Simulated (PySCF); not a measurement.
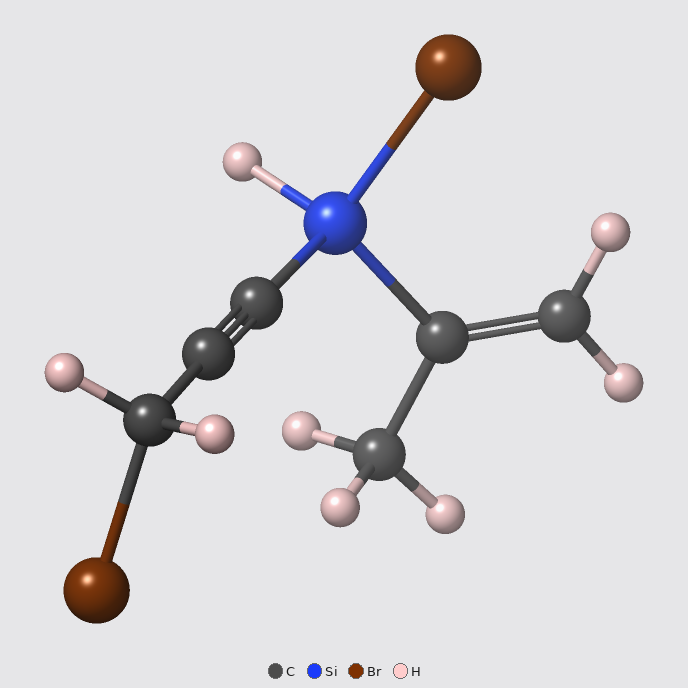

Computed geometry: GFN2-xTB optimisation. No frequency run is at hand to confirm it as a minimum. Level of theory: PBE0/pcSseg-1, gas phase (PySCF 2.14.0).

Give the dipole moment at this level.

Answer. 0.77 D.

Give the HOMO–LUMO gap at this level.

Answer. 6.30 eV.

Estimate the HOMO energy (Kohn–Sham orbital).

Answer. −7.87 eV.

The geometry is semi-empirical. Around Br, Si such bond lengths and angles can be off by a tenth of an ångström or more and by several degrees, and values that hang on the shape move with them.

Cost: the PBE0/pcSseg-1 NMR shielding run behind this (17 atoms in its input) took 78 s of wall time on one thread of Arm Neoverse V2, with a peak memory of 1.2 GiB. The host was shared with other jobs.
